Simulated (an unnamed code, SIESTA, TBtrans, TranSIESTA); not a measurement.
# 2 layers of Pd in Pt(100), on the host's in-plane sites: electron transport

A study of how the conductance of 2 layers of Pd in Pt(100), on the host's in-plane sites changes with the level of theory. The current runs along the third cell vector; the first and last atoms are layers of the leads.

Method: PBE, numerical atomic orbitals (DZP), PseudoDojo norm-conserving files converted to PSML; other levels are named step by step, in the first sound run; inputs show where later runs differ, in SIESTA 5.4.2, TranSIESTA 5.4.2, TBtrans 5.4.2 and the unnamed code.

In doubt: a PseudoDojo file used here is known to give poor structures and forces (step 3), which bears on pressures, cells, forces and phonons.

**1. The starting structure**

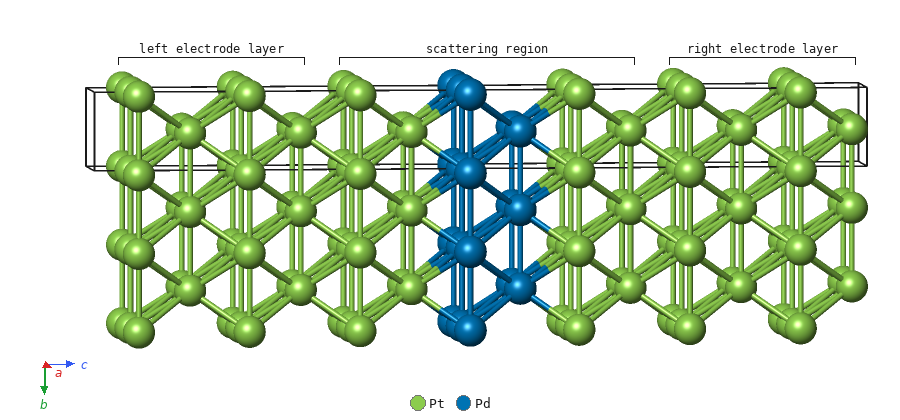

Start, viewed from the side, with the c axis across the page; platinum green, palladium blue. 2×3×1 cells are drawn. Some periodic images of atoms are drawn too.

The cell holds 14 atoms: 12 Pt and 2 Pd. Its edges and angles: a = 2.807 Å, b = 2.807 Å, c = 27.701 Å, α = 90.0°, β = 90.0°, γ = 90.0°. Regions: left electrode layer, 4 atoms (4 Pt); scattering region, 6 atoms (4 Pt and 2 Pd); right electrode layer, 4 atoms (4 Pt). The structure's axis is c.

As a file:

```xyz
14
Lattice="2.8072 0.0000 0.0000 0.0000 2.8072 0.0000 0.0000 0.0000 27.7007" Properties=species:S:1:pos:R:3 pbc="T T T"
Pt    0.0000    0.0000    0.9925
Pt    1.4036    1.4036    2.9775
Pt    0.0000    0.0000    4.9625
Pt    1.4036    1.4036    6.9475
Pt    0.0000    0.0000    8.9325
Pt    1.4036    1.4036   10.9175
Pd    0.0000    0.0000   12.8802
Pd    1.4036    1.4036   14.8205
Pt    0.0000    0.0000   16.7832
Pt    1.4036    1.4036   18.7682
Pt    0.0000    0.0000   20.7532
Pt    1.4036    1.4036   22.7382
Pt    0.0000    0.0000   24.7232
Pt    1.4036    1.4036   26.7082
```

**2. Bulk run of the lead**

First the electrode alone: a periodic run of one principal layer, saved for the self-energies. Its Fermi level is the reference for all that follows.

Input file ELEC.fdf:

```
SystemLabel ELEC
NumberOfAtoms 4
NumberOfSpecies 2
%block ChemicalSpeciesLabel
  1 78 Pt
  2 46 Pd
%endblock ChemicalSpeciesLabel
LatticeConstant 1.0 Ang
%block LatticeVectors
  2.807214 0.000000 0.000000
  0.000000 2.807214 0.000000
  0.000000 0.000000 7.940000
%endblock LatticeVectors
AtomicCoordinatesFormat Ang
%block AtomicCoordinatesAndAtomicSpecies
  0.000000 0.000000 0.992500 1
  1.403607 1.403607 2.977500 1
  0.000000 0.000000 4.962500 1
  1.403607 1.403607 6.947500 1
%endblock AtomicCoordinatesAndAtomicSpecies
XC.Functional GGA
XC.Authors PBE
PAO.BasisSize DZP
PAO.EnergyShift 0.01 Ry
PAO.SplitNorm 0.15
Mesh.Cutoff 300 Ry
ElectronicTemperature 300 K
Spin non-polarized
MaxSCFIterations 200
SCF.MustConverge true
SCF.DM.Tolerance 0.0001
SCF.H.Tolerance 0.001 eV
SCF.Mixer.Method Pulay
SCF.Mixer.Weight 0.05
SCF.Mixer.History 10
WriteMullikenPop 1
%block kgrid.MonkhorstPack
  10 0 0 0.0
  0 10 0 0.0
  0 0 12 0.0
%endblock kgrid.MonkhorstPack
Diag.ParallelOverK true
TS.HS.Save true
TS.DE.Save true
```

Run with:

```console
$ OMP_NUM_THREADS=1 mpirun -n 4 siesta ELEC.fdf > dzp.lead.out
```

What it wrote:

```text
[set-up: chosen lines alone; mixer, timer, moment and ruler lines and repeats of a warning are left out throughout]
                           *  WELCOME TO SIESTA  *
reinit: Reading from file ELEC.fdf
reinit: System Label: ELEC
Semicore shell(s) with  8 electrons included in the valence for Pt
Semicore shell(s) with  8 electrons included in the valence for Pd
%block PAO.Basis                 # Define Basis set
# WARNING: This information might be incomplete!
Pt                    5                    # Species label, number of l-shells
 n=5   0   1                         # n, l, Nzeta
   2.496
   1.000
 n=6   0   2                         # n, l, Nzeta
   6.393      4.658
   1.000      1.000
 n=5   1   1                         # n, l, Nzeta
   2.949
   1.000
 n=6   1   1                         # n, l, Nzeta
   6.393
   1.000
 n=5   2   2                         # n, l, Nzeta
   4.859      3.270
   1.000      1.000
Pd                    5                    # Species label, number of l-shells
 n=4   0   1                         # n, l, Nzeta
   2.568
   1.000
 n=5   0   2                         # n, l, Nzeta
   7.504      5.540
   1.000      1.000
 n=4   1   1                         # n, l, Nzeta
   2.914
   1.000
 n=5   1   1                         # n, l, Nzeta
   7.504
   1.000
 n=4   2   2                         # n, l, Nzeta
   4.908      3.224
   1.000      1.000
%endblock PAO.Basis
siesta: System type = bulk
initatomlists: Number of atoms, orbitals, and projectors:      4    76   128
redata: Spin configuration                          = none
redata: Mesh Cutoff                                 =   300.0000 Ry
redata: Max. number of SCF Iter                     =      200
Total number of electrons:    72.000000
siesta: k-grid: Number of k-points = 660
Attempting to read DM from file... Failed...
InitMesh: MESH = 30 x 30 x 90 = 81000
InitMesh: Mesh cutoff (required, used) =   300.000   315.641 Ry
[...]
iscf     Eharris(eV)        E_KS(eV)     FreeEng(eV)     dDmax    Ef(eV) dHmax(eV)
   scf:    1   -14185.444964   -14201.009646   -14201.024335  1.023516  0.443747  9.494283
   scf:    2   -14204.487270   -14202.774156   -14202.789036  0.077497  0.191435  8.511179
   scf:    3   -14213.136028   -14209.918439   -14209.934255  0.586741 -2.035265  0.084728
   scf:    4   -14209.923016   -14209.921900   -14209.937530  0.010977 -1.990845  0.110233
   scf:    5   -14209.922777   -14209.922405   -14209.938097  0.010422 -2.058619  0.013811
   scf:    6   -14209.922431   -14209.922437   -14209.938103  0.002106 -2.047892  0.018491
   scf:    7   -14209.922445   -14209.922442   -14209.938117  0.000867 -2.054437  0.007057
mix: Pulay -- inversion failed, > SVD [rank/size] 3 / 6
   scf:    8   -14209.922436   -14209.922440   -14209.938121  0.000492 -2.056850  0.000624
   scf:    9   -14209.922440   -14209.922440   -14209.938121  0.000022 -2.056708  0.000338
SCF Convergence by DM+H criterion
max |DM_out - DM_in|         :     0.0000220764
max |H_out - H_in|      (eV) :     0.0003380366
SCF cycle converged after 9 iterations
[...]
siesta: E_KS(eV) =           -14209.9224
[...]
Max    0.003347    constrained
[...]
siesta: Final energy (eV):
siesta:  Band Struct. =   -2335.916984
siesta:       Kinetic =    4050.746366
siesta:       Hartree =    2127.652995
siesta:         Edftu =       0.000000
siesta:       Eso     =       0.000000
siesta:    Ext. field =       0.000000
siesta:         Exch. =   -2427.995053
siesta:         Corr. =    -156.971126
siesta:     Bulk bias =       0.000000
siesta:   Exch.-corr. =   -2584.966179
siesta:  Ion-electron =   -8788.997827
siesta:       Ion-ion =   -9014.357795
siesta:       Ekinion =       0.000000
siesta: D3 dispersion =       0.000000
siesta:         Total =  -14209.922440
siesta:         Fermi =      -2.056708
[...]
WARNING: BASIS_ENTHALPY and BASIS_HARRIS_ENTHALPY files are deprecated. They will be removed in future releases.
[...]
Mulliken Atomic Populations:
Atom #   charge [q] valence [e]  Species
     1     0.000000   18.000000  Pt
     2     0.000000   18.000000  Pt
     3    -0.000000   18.000000  Pt
     4    -0.000000   18.000000  Pt
--------------------
 Total    -0.000000
[...]
Job completed
Job completed
```

Wall time 12 s (4 MPI ranks of Arm Neoverse V1, shared host); peak memory 0.69 GiB.

Numbers from this step:

| Quantity | Value |
| --- | --- |
| free energy | -14209.9381 eV |
| Fermi energy | -2.057 eV |
| orbitals | 76 |
| largest coupling past the next principal layer | 0 eV |

SIESTA lists orbital radii in bohr. The longest on the lead's atoms, 6.39 bohr, is 3.38 Å, so two such orbitals overlap up to 6.77 Å; the nearest atoms of layers two apart are 10.12 Å apart. The projectors of the pseudopotentials let the Hamiltonian reach a little farther than the overlap.

A principal layer may touch only the next one. The stored Hamiltonian has no element past the next layer.

**3. The junction at zero bias, case PBE, DZP**

This step: PBE, numerical atomic orbitals (DZP), PseudoDojo norm-conserving files converted to PSML; open system by non-equilibrium Green functions (TranSIESTA 5.4.2).

Now the junction itself. A periodic cycle gives a start, then the density is found from Green functions with open boundaries, summed on a complex contour that starts below the deepest valence shell.

Input file DEV.fdf:

```
SystemLabel DEV
NumberOfAtoms 14
NumberOfSpecies 2
%block ChemicalSpeciesLabel
  1 78 Pt
  2 46 Pd
%endblock ChemicalSpeciesLabel
LatticeConstant 1.0 Ang
%block LatticeVectors
  2.807214 0.000000 0.000000
  0.000000 2.807214 0.000000
  0.000000 0.000000 27.700678
%endblock LatticeVectors
AtomicCoordinatesFormat Ang
%block AtomicCoordinatesAndAtomicSpecies
  0.000000 0.000000 0.992500 1
  1.403607 1.403607 2.977500 1
  0.000000 0.000000 4.962500 1
  1.403607 1.403607 6.947500 1
  0.000000 0.000000 8.932500 1
  1.403607 1.403607 10.917500 1
  0.000000 0.000000 12.880170 2
  1.403607 1.403607 14.820509 2
  0.000000 0.000000 16.783178 1
  1.403607 1.403607 18.768178 1
  0.000000 0.000000 20.753178 1
  1.403607 1.403607 22.738178 1
  0.000000 0.000000 24.723178 1
  1.403607 1.403607 26.708178 1
%endblock AtomicCoordinatesAndAtomicSpecies
XC.Functional GGA
XC.Authors PBE
PAO.BasisSize DZP
PAO.EnergyShift 0.01 Ry
PAO.SplitNorm 0.15
Mesh.Cutoff 300 Ry
ElectronicTemperature 300 K
Spin non-polarized
MaxSCFIterations 200
SCF.MustConverge true
SCF.DM.Tolerance 0.002
SCF.H.Tolerance 0.03 eV
TS.SCF.DM.Tolerance 0.0001
TS.SCF.H.Tolerance 2.205e-04 Ry
SCF.Mixer.Method Pulay
SCF.Mixer.Weight 0.05
SCF.Mixer.History 10
WriteMullikenPop 1
%block kgrid.MonkhorstPack
  10 0 0 0.0
  0 10 0 0.0
  0 0 2 0.0
%endblock kgrid.MonkhorstPack
%block TS.Elecs
  Left
  Right
%endblock TS.Elecs
%block TS.Elec.Left
  HS ELEC.TSHS
  DM-init bulk
  chemical-potential Left
  semi-inf-direction -A3
  electrode-position 1
  bulk true
  Eta 0.0001 eV
  Out-of-core true
  tbt.Out-of-core false
%endblock TS.Elec.Left
%block TS.Elec.Right
  HS ELEC.TSHS
  DM-init bulk
  chemical-potential Right
  semi-inf-direction +A3
  electrode-position end -1
  bulk true
  Eta 0.0001 eV
  Out-of-core true
  tbt.Out-of-core false
%endblock TS.Elec.Right
%block TS.ChemPots
  Left
  Right
%endblock TS.ChemPots
%block TS.ChemPot.Left
  mu V/2
  contour.eq
    begin
      C-Left
      T-Left
    end
%endblock TS.ChemPot.Left
%block TS.Contour.C-Left
  part circle
  from -120.0 eV + V/2 to -10 kT + V/2
  points 40
  method g-legendre
%endblock TS.Contour.C-Left
%block TS.Contour.T-Left
  part tail
  from prev to inf
  points 10
  method g-fermi
%endblock TS.Contour.T-Left
%block TS.ChemPot.Right
  mu -V/2
  contour.eq
    begin
      C-Right
      T-Right
    end
%endblock TS.ChemPot.Right
%block TS.Contour.C-Right
  part circle
  from -120.0 eV - V/2 to -10 kT - V/2
  points 40
  method g-legendre
%endblock TS.Contour.C-Right
%block TS.Contour.T-Right
  part tail
  from prev to inf
  points 10
  method g-fermi
%endblock TS.Contour.T-Right
TS.Elecs.Neglect.Principal true
TS.Contours.Eq.Pole 2.5 eV
%block TS.Contours.nEq
  neq
%endblock TS.Contours.nEq
%block TS.Contour.nEq.neq
  part line
  from -|V|/2 - 5 kT to |V|/2 + 5 kT
  delta 0.02 eV
  method mid-rule
%endblock TS.Contour.nEq.neq
Diag.ParallelOverK true
SaveElectrostaticPotential true
DM.UseSaveDM true
SolutionMethod transiesta
TS.Voltage 0 eV
TS.SCF.dQ.Converge false
TS.Contours.nEq.Eta 0.005 eV
```

Run with:

```console
$ OMP_NUM_THREADS=1 mpirun -n 4 siesta DEV.fdf > dzp.scf0.out
```

What it wrote:

```text
[set-up: chosen lines alone; mixer, timer, moment and ruler lines and repeats of a warning are left out throughout]
                           *  WELCOME TO SIESTA  *
reinit: Reading from file DEV.fdf
reinit: System Label: DEV
Semicore shell(s) with  8 electrons included in the valence for Pt
Semicore shell(s) with  8 electrons included in the valence for Pd
# WARNING: This information might be incomplete!
siesta: System type = bulk
initatomlists: Number of atoms, orbitals, and projectors:     14   266   420
redata: Spin configuration                          = none
redata: Mesh Cutoff                                 =   300.0000 Ry
redata: Max. number of SCF Iter                     =      200
Total number of electrons:   252.000000
siesta: k-grid: Number of k-points = 116
Electrode: Left has very few k-points in the semi-infinite direction, at least 20 is recommended.
ts: Voltage                                         =    0.0000 Volts
ts: Electronic temperature                          =  300.000000 K
ts: Solution method                                 =    BTD
ts:           >> Electrodes <<
ts: >> Left
ts:   Semi-infinite direction for electrode         = negative wrt. E3
ts:   Chemical shift                                =    0.000000 eV
ts:   Electronic temperature                        =  300.000000 K
ts:   Bulk H, S in electrode region                 =    T
ts: >> Right
ts:   Semi-infinite direction for electrode         = positive wrt. E3
ts:   Chemical shift                                =    0.000000 eV
ts:   Electronic temperature                        =  300.000000 K
ts:   Bulk H, S in electrode region                 =    T
ts:            >> Residual contour <<
ts:    Number of poles                              =   16
ts:          >> Equilibrium contour <<
 Left principal cell is perfect!
 Right principal cell is perfect!
Attempting to read DM, EDM from TSDE file... Failed...
Attempting to read DM from file... Failed...
transiesta: Initialization run using siesta
InitMesh: MESH = 30 x 30 x 300 = 270000
InitMesh: Mesh cutoff (required, used) =   300.000   315.641 Ry
[...]
iscf     Eharris(eV)        E_KS(eV)     FreeEng(eV)     dDmax    Ef(eV) dHmax(eV)
   scf:    1   -48472.691295   -49495.954201   -49496.002655  1.003393  0.261393331.405412
   scf:    2    -1204.948074   -35368.858558   -35368.895938 10.298742  9.223117**********
   scf:    3   -52468.921046   -49722.157348   -49722.197121 10.360284  0.289138230.946636
   scf:    4   -47633.953335   -48846.004600   -48846.025127  0.497799  2.261173456.408683
   scf:    5   -50286.082242   -49757.975036   -49758.006243  0.441436  0.516783189.365615
   scf:    6   -38957.954739   -46398.856801   -46398.889841  2.298797 -2.281024688.777586
   scf:    7   -50006.986428   -48712.381506   -48712.410993  1.467608 -2.344867184.692185
   scf:    8   -46606.729812   -48239.867083   -48239.891216  0.565565 -3.377078511.164893
   scf:    9   -48753.068455   -48529.215816   -48529.232825  0.649693 -3.385505491.414437
   scf:   10   -47558.849471   -48077.578082   -48077.610129  0.152649 -3.573048601.163628
   scf:   11   -27167.811192   -43332.092834   -43332.103586  1.465577 -0.240668**********
   scf:   12   -50261.246023   -48815.102217   -48815.133435  1.401752  1.288175523.725628
[... 68 further cycles ...]
ts-scf:   18   -59820.977897   -59817.774577   -59817.774577  0.031249 -2.741369  0.540241
ts-q:         D        E1        C1        E2        C2         dQ
ts-q:   107.306    71.307     0.694    71.307     0.694  0.149E-02
ts-scf:   19   -59817.167832   -59817.474415   -59817.474415  0.003847 -2.741369  0.030904
ts-q:   107.301    71.307     0.690    71.307     0.691 -0.110E-01
ts-scf:   20   -59817.105476   -59817.292394   -59817.292394  0.002235 -2.741369  0.280847
ts-q:   107.305    71.307     0.693    71.307     0.693 -0.112E-02
ts-scf:   21   -59817.577924   -59817.434357   -59817.434357  0.001735 -2.741369  0.034556
ts-q:   107.306    71.307     0.694    71.307     0.694  0.107E-02
ts-scf:   22   -59817.493240   -59817.463604   -59817.463604  0.000432 -2.741369  0.019647
ts-q:   107.306    71.307     0.694    71.307     0.694  0.126E-02
ts-scf:   23   -59817.465302   -59817.464436   -59817.464436  0.000074 -2.741369  0.024812
ts-q:   107.306    71.307     0.693    71.307     0.693  0.154E-03
ts-scf:   24   -59817.430035   -59817.447348   -59817.447348  0.000164 -2.741369  0.003802
ts-q:   107.306    71.307     0.693    71.307     0.693 -0.724E-03
ts-scf:   25   -59817.427762   -59817.437648   -59817.437648  0.000134 -2.741369  0.026560
ts-q:   107.306    71.307     0.694    71.307     0.693  0.353E-03
ts-scf:   26   -59817.474973   -59817.456209   -59817.456209  0.000190 -2.741369  0.002180
ts-q:   107.306    71.307     0.693    71.307     0.693 -0.258E-03
ts-scf:   27   -59817.443038   -59817.449686   -59817.449686  0.000121 -2.741369  0.014729
ts-q:   107.306    71.307     0.694    71.307     0.694  0.300E-03
ts-scf:   28   -59817.467060   -59817.458319   -59817.458319  0.000101 -2.741369  0.000625
ts-q:   107.306    71.307     0.694    71.307     0.694  0.324E-03
ts-scf:   29   -59817.459387   -59817.458851   -59817.458851  0.000007 -2.741369  0.000508
SCF Convergence by DM+H criterion
max |DM_out - DM_in|         :     0.0000068564
max |H_out - H_in|      (eV) :     0.0005077077
     Q(TS) - Q(dev)          :     0.0003240010
SCF cycle converged after 29 iterations
[...]
siesta: E_KS(eV) =           -50001.5953
[...]
Max    0.179786    constrained
[...]
Max    0.100068    constrained
[...]
transiesta: Charge distribution, target =    252.00000
Total charge                  [Q]  :    252.00032
Device                        [D]  :    107.30593
Left                          [E1] :    71.30736
Left                 / device [C1] :     0.69351
Right                         [E2] :    71.30736
Right                / device [C2] :     0.69352
Other                         [O]  :      0.69264
Excess charge                [dQ]  :  3.24001E-04
[...]
siesta: Final energy (eV):
siesta:  Band Struct. =   -8236.905707
siesta:       Kinetic =   14620.353464
siesta:       Hartree =    7785.045702
siesta:         Edftu =       0.000000
siesta:       Eso     =       0.000000
siesta:    Ext. field =       0.000000
siesta:         Exch. =   -8369.094667
siesta:         Corr. =    -536.153392
siesta:     Bulk bias =       0.000000
siesta:   Exch.-corr. =   -8905.248059
siesta:  Ion-electron =  -31917.409841
siesta:       Ion-ion =  -31584.336524
siesta:       Ekinion =       0.000000
siesta: D3 dispersion =       0.000000
siesta:         Total =  -50001.595259
ts:         E-dN  =       0.000000
ts:     Band Stru =   -3469.108762
ts:       Kinetic =    6527.944984
ts:      Ion-elec =  -33640.864953
ts:         Total =  -59817.458851
siesta:         Fermi =      -2.741369
siesta: Atomic forces (eV/Ang):
siesta:      1   -0.000000    0.000000   -0.001336
siesta:      2    0.000000   -0.000000    0.002468
siesta:      3   -0.000000    0.000000    0.039097
siesta:      4   -0.000000    0.000000    0.179755
siesta:      5    0.000000   -0.000000   -0.060037
siesta:      6   -0.000000   -0.000000    0.033181
siesta:      7    0.000000    0.000000   -0.100068
siesta:      8    0.000000    0.000000    0.100057
siesta:      9   -0.000000   -0.000000   -0.033142
siesta:     10    0.000000   -0.000000    0.060096
siesta:     11   -0.000000    0.000000   -0.179786
siesta:     12   -0.000000    0.000000   -0.039102
siesta:     13    0.000000   -0.000000   -0.002494
siesta:     14    0.000000   -0.000000    0.001310
siesta: ----------------------------------------
siesta:    Tot   -0.000000    0.000000    0.000001
[...]
WARNING: BASIS_ENTHALPY and BASIS_HARRIS_ENTHALPY files are deprecated. They will be removed in future releases.
[...]
Mulliken Atomic Populations:
Atom #   charge [q] valence [e]  Species
     1     0.000000   18.000000  Pt
     2    -0.000000   18.000000  Pt
     3    -0.000059   18.000059  Pt
     4    -0.000378   18.000378  Pt
     5    -0.028053   18.028053  Pt
     6     0.150650   17.849350  Pt
     7    -0.122320   18.122320  Pd
     8    -0.122320   18.122320  Pd
     9     0.150651   17.849349  Pt
    10    -0.028057   18.028057  Pt
    11    -0.000380   18.000380  Pt
    12    -0.000059   18.000059  Pt
    13    -0.000000   18.000000  Pt
    14    -0.000000   18.000000  Pt
--------------------
 Total    -0.000324
[...]
Job completed
Job completed
```

Elapsed: 6.2 min, on 4 MPI ranks; peak memory 0.91 GiB.

This step gave:

| Item | Value |
| --- | --- |
| orbitals | 266 |
| excess charge of the open region | 3.24e-4 e |

The open region is not held to a fixed charge; it ends 3.2e-4 electron over neutrality, which is small.

[end of part 1 of 4]

[Logs are printed without paths, hosts, clocks, repeated set-up lines and the standing remarks that a program may print on its own settings, such as how far it seeks lower states.]

[Hosts, paths, dates, database ids (printed as entryN), source tags and the programs' standing remarks are cut or masked in the printed files.]

[The hand estimate by Mott's formula is printed only where it lies within 25 % of the full integral.]
